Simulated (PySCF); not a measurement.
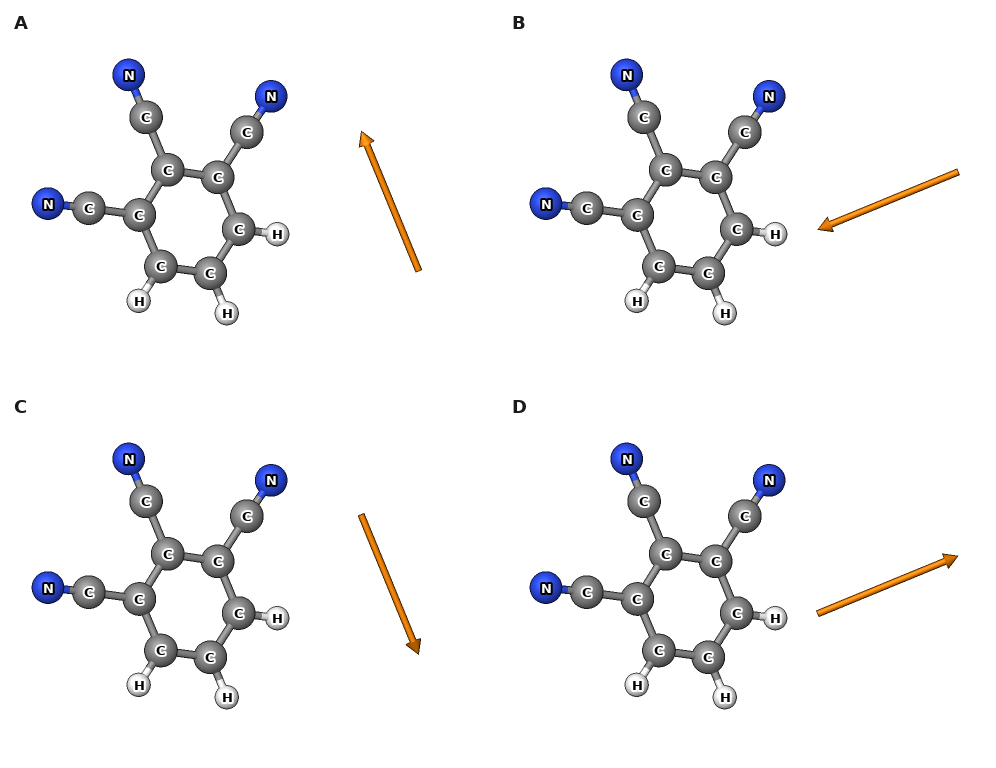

The same molecule four times, each with an arrow. The geometry was computed by an optimisation with GFN2-xTB. No frequency run is at hand to confirm it as a minimum. Method: PBE0/pcSseg-1, gas phase (PySCF 2.14.0).

Which arrow points along the dipole moment, from the negative to the positive end?

C. The dipole moment is 7.69 D.

The PBE0/pcSseg-1 NMR shielding run behind this (15 atoms in its input) needed 44 s of wall time on one thread (processor not recorded).
